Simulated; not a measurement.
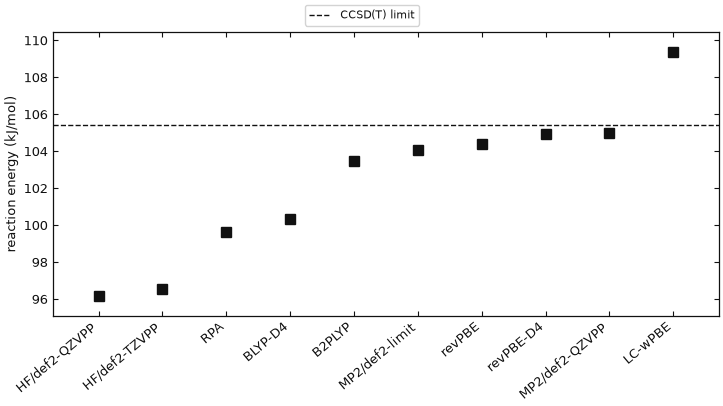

Electronic reaction energy of CH₆BBrGe (B[CH]([GeH3])Br) + HCl (Cl) → CH₄BrClGe (Cl[CH]([GeH3])Br) + BH₃ (B) (SMILES in brackets) at several levels (functionals in def2-TZVPP unless a basis is named), isolated molecules at PBE0-D4 triple-zeta geometries, minima by their frequencies, no zero-point or thermal terms. The line is frozen-core CCSD(T) at the basis limit (MP2 extrapolated from triple and quadruple zeta, plus CCSD(T) less MP2 in a smaller set). RPA and B2PLYP hold a correlation term that converges slowly with the basis, so part of the distance to the limit is basis error. No dispersion term is added to B2PLYP, revPBE and LC-wPBE. The distance of MP2/def2-QZVPP to the limit includes basis error.

What range do the values span, the line included?

From 96.2 kJ/mol (HF/def2-QZVPP) to 109.4 kJ/mol (LC-wPBE).

Give the values.

| level | kJ/mol | less CCSD(T) limit |
| --- | --- | --- |
| HF/def2-QZVPP | 96.2 | −9.3 |
| HF/def2-TZVPP | 96.5 | −8.9 |
| RPA | 99.7 | −5.8 |
| BLYP-D4 | 100.3 | −5.1 |
| B2PLYP | 103.5 | −2.0 |
| MP2/def2-limit | 104.1 | −1.3 |
| revPBE | 104.4 | −1.0 |
| revPBE-D4 | 104.9 | −0.5 |
| MP2/def2-QZVPP | 105.0 | −0.4 |
| LC-wPBE | 109.4 | 4.0 |
| CCSD(T) limit | 105.4 | 0.0 |

Note: no scalar relativity up to krypton; outer-core shells are correlated without core-valence functions, which makes the correlated values less sure.
